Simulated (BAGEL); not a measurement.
# C2H3ClGe (SMILES C#[C][GeH2][Cl]) at PBE0/cc-pVDZ (density fitting with qzvpp-jkfit)

Aim: the energy change on altering one bond length of C2H3ClGe at PBE0/cc-pVDZ (density fitting with qzvpp-jkfit), from 2 runs. 

Program for the calculation: BAGEL 1.2.2.

1 further run of the same task is left out (set aside as unsound or not needed).

## Step 1: Starting point

The species is C2H3ClGe (7 atoms), meant as a singlet with charge 0. As SMILES, `C#[C][GeH2][Cl]`. The coordinates come from a PBE0-D4/def2-TZVP relaxation.

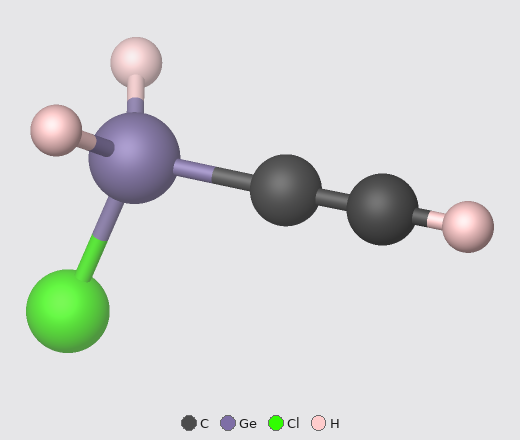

Viewed from a chosen angle; carbon dark grey, germanium purple, chlorine green, hydrogen pink.

## Step 2: A single-point energy at PBE0/cc-pVDZ (density fitting with qzvpp-jkfit)

input.json reads:

```json
{ "bagel" : [

{
  "title" : "molecule",
  "basis" : "cc-pvdz.json",
  "df_basis" : "qzvpp-jkfit",
  "angstrom" : true,
  "geometry" : [
    { "atom" : "C", "xyz" : [    1.207100,   -1.477600,    0.742500 ] },
    { "atom" : "C", "xyz" : [    0.532700,   -0.574200,    0.318700 ] },
    { "atom" : "Ge", "xyz" : [   -0.509000,    0.860300,   -0.338400 ] },
    { "atom" : "Cl", "xyz" : [   -2.237200,    0.030500,   -1.312700 ] },
    { "atom" : "H", "xyz" : [    1.800400,   -2.281100,    1.115500 ] },
    { "atom" : "H", "xyz" : [   -1.008200,    1.727200,    0.818500 ] },
    { "atom" : "H", "xyz" : [    0.275300,    1.646800,   -1.389700 ] }
  ]
},
{ "title" : "ks", "xc_func" : "pbe0" },
{ "title" : "print", "file" : "orbitals.molden", "orbitals" : true }

]}
```

The basis set cc-pVDZ is read from a file made from the Basis Set Exchange's data (not shown).

Run with:

```bash
$ BAGEL_NUM_THREADS=1 BAGEL input.json > input.out
```

Log:

```text
* using 1 threads per process

  ===============================================================
  ===============================================================

  *** Geometry ***

  { "atom" : "C", "xyz" : [      2.281088,     -2.792259,      1.403122 ] },
  { "atom" : "C", "xyz" : [      1.006657,     -1.085081,      0.602256 ] },
  { "atom" : "Ge", "xyz" : [     -0.961871,      1.625731,     -0.639483 ] },
  { "atom" : "Cl", "xyz" : [     -4.227695,      0.057637,     -2.480643 ] },
  { "atom" : "H", "xyz" : [      3.402263,     -4.310654,      2.107989 ] },
  { "atom" : "H", "xyz" : [     -1.905222,      3.263935,      1.546741 ] },
  { "atom" : "H", "xyz" : [      0.520242,      3.112001,     -2.626152 ] },

  Number of auxiliary basis functions:      598

  Since a DF basis is specified, we compute 2- and 3-index integrals:
    o Being stored without compression. Storage requirement is 0.037 GB

  Number of basis functions:       88
  Number of electrons      :       64

    * METHOD: MOLECULE                             0.35

  *** Kohn-Sham DFT ***

    * Removing 11307 points whose weight is below 1.00e-10
    * Grid points: 93035

  === Nuclear Repulsion ===
   307.9801067546

       - DIIS with orbital gradients will be used.

  === KS iteration (pbe0 / cc-pvdz.json) ===
      0      -2580.96203900          0.07904584           0.42
      1      -2406.70200375          0.21166159           0.40
      2      -2541.26356289          0.07615662           0.40
      3      -2414.24901407          0.16526142           0.40
      4      -2425.19732352          0.23840815           0.40
      5      -2424.23185711          0.22039491           0.40
      6      -2423.67876468          0.21007459           0.41
      7      -2423.26242889          0.19870987           0.40
      8      -2539.68530578          0.08742823           0.40
      9      -2564.43916227          0.09329177           0.41
     10      -2587.92761080          0.25867376           0.40
     11      -2604.19824750          0.13447505           0.40
     12      -2596.91441752          0.15452236           0.41
     13      -2603.76371164          0.10994396           0.40
     14      -2562.62944177          0.12546228           0.40
     15      -2597.65040275          0.09038040           0.40
     16      -2614.08384859          0.02792584           0.40
     17      -2614.49478078          0.01130373           0.40
     18      -2614.58704401          0.01067287           0.41
     19      -2614.63872326          0.00441609           0.41
     20      -2614.64888409          0.00031785           0.40
     21      -2614.64895611          0.00009904           0.40
     22      -2614.64896299          0.00002128           0.40
     23      -2614.64896328          0.00000349           0.40
     24      -2614.64896329          0.00000094           0.41
     25      -2614.64896329          0.00000070           0.40
     26      -2614.64896329          0.00000045           0.40
     27      -2614.64896329          0.00000011           0.41
     28      -2614.64896329          0.00000003           0.41
     29      -2614.64896329          0.00000001           0.41
     30      -2614.64896329          0.00000000           0.40
    * SCF iteration converged.

    * Permanent dipole moment:
           (   -0.706010,    -0.187953,    -0.403224) a.u.

    * METHOD: KS                                  12.95

    * METHOD: PRINT                                0.01

  ===============================================================
```

Wall time 14 s (1 thread of Arm Neoverse V2, shared host); peak memory 0.44 GiB.

## Step 3: The distorted shape

input.json reads:

```json
{ "bagel" : [

{
  "title" : "molecule",
  "basis" : "cc-pvdz.json",
  "df_basis" : "qzvpp-jkfit",
  "angstrom" : true,
  "geometry" : [
    { "atom" : "C", "xyz" : [       0.814970,      -1.870830,       1.268123 ] },
    { "atom" : "C", "xyz" : [       0.140570,      -0.967430,       0.844323 ] },
    { "atom" : "Ge", "xyz" : [      -0.901130,       0.467070,       0.187223 ] },
    { "atom" : "Cl", "xyz" : [      -2.629330,      -0.362730,      -0.787077 ] },
    { "atom" : "H", "xyz" : [       1.408270,      -2.674330,       1.641123 ] },
    { "atom" : "H", "xyz" : [      -1.400330,       1.333970,       1.344123 ] },
    { "atom" : "H", "xyz" : [       0.275300,       1.646800,      -1.389700 ] }
  ]
},

{
  "title" : "ks",
  "xc_func" : "pbe0"
},

{
  "title" : "print",
  "file" : "orbitals.molden",
  "orbitals" : true
}

]}
```

The basis set cc-pVDZ is read from a file made from the Basis Set Exchange's data (not shown).

Run with:

```bash
$ BAGEL_NUM_THREADS=1 BAGEL input.json > input.out
```

Log:

```text
* using 1 threads per process

  ===============================================================
  ===============================================================

  *** Geometry ***

  { "atom" : "C", "xyz" : [      1.540070,     -3.535356,      2.396405 ] },
  { "atom" : "C", "xyz" : [      0.265639,     -1.828178,      1.595539 ] },
  { "atom" : "Ge", "xyz" : [     -1.702889,      0.882634,      0.353800 ] },
  { "atom" : "Cl", "xyz" : [     -4.968714,     -0.685460,     -1.487360 ] },
  { "atom" : "H", "xyz" : [      2.661245,     -5.053751,      3.101273 ] },
  { "atom" : "H", "xyz" : [     -2.646240,      2.520838,      2.540024 ] },
  { "atom" : "H", "xyz" : [      0.520242,      3.112001,     -2.626152 ] },

  Number of auxiliary basis functions:      598

  Since a DF basis is specified, we compute 2- and 3-index integrals:
    o Being stored without compression. Storage requirement is 0.037 GB

  Number of basis functions:       88
  Number of electrons      :       64

    * METHOD: MOLECULE                             0.35

  *** Kohn-Sham DFT ***

    * Removing 10848 points whose weight is below 1.00e-10
    * Grid points: 93494

  === Nuclear Repulsion ===
   303.4312092764

       - DIIS with orbital gradients will be used.

  === KS iteration (pbe0 / cc-pvdz.json) ===
      0      -2581.31133878          0.07382331           0.42
      1      -2408.43117377          0.20397069           0.40
      2      -2540.57063752          0.07102792           0.40
      3      -2415.05562286          0.16300235           0.40
      4      -2420.85711680          0.16801430           0.39
      5      -2420.55860193          0.16718559           0.40
      6      -2420.72387087          0.16750668           0.40
      7      -2420.82412447          0.16868463           0.40
      8      -2498.36476416          0.13667801           0.40
      9      -2592.57469240          0.11799104           0.40
     10      -2595.13137012          0.14001432           0.39
     11      -2613.33546672          0.03672878           0.40
     12      -2613.54418693          0.03781057           0.39
     13      -2608.55232475          0.06901138           0.40
     14      -2614.50967190          0.00762308           0.40
     15      -2614.54401882          0.00571210           0.40
     16      -2614.57454160          0.00114779           0.40
     17      -2614.57541318          0.00058264           0.40
     18      -2614.57579942          0.00015791           0.39
     19      -2614.57582425          0.00008797           0.39
     20      -2614.57582831          0.00001484           0.40
     21      -2614.57582847          0.00000489           0.40
     22      -2614.57582849          0.00000127           0.40
     23      -2614.57582850          0.00000058           0.40
     24      -2614.57582850          0.00000022           0.40
     25      -2614.57582850          0.00000009           0.40
     26      -2614.57582850          0.00000011           0.39
     27      -2614.57582850          0.00000002           0.40
     28      -2614.57582850          0.00000001           0.39
    * SCF iteration converged.

    * Permanent dipole moment:
           (   -0.478812,     0.116887,    -0.687959) a.u.

    * METHOD: KS                                  11.98

    * METHOD: PRINT                                0.01

  ===============================================================
```

Wall time 13 s (1 thread of Arm Neoverse V2, shared host); peak memory 0.44 GiB.

## Step 4: What came out

Level: PBE0/cc-pVDZ (density fitting with qzvpp-jkfit).

| quantity | value |
| --- | --- |
| first shape: total energy | -2614.64896 Eh |
| first shape: dipole moment | 2.12 D |
| first shape: HOMO energy | -8.40 eV |
| first shape: LUMO energy | -0.70 eV |
| first shape: HOMO–LUMO gap | 7.70 eV |
| distorted shape: total energy | -2614.57583 Eh |
| distorted shape: dipole moment | 2.15 D |
| distorted shape: HOMO energy | -7.87 eV |
| distorted shape: LUMO energy | -2.29 eV |
| distorted shape: HOMO–LUMO gap | 5.58 eV |
| energy change with the Ge3–H7 bond stretched from 1.529 to 2.294 Å | 1.990 eV |

With the Ge3–H7 bond stretched from 1.529 to 2.294 Å the energy rises by 1.99 eV (192 kJ/mol). The first shape isn't relaxed at this level, so the change isn't measured from a minimum.
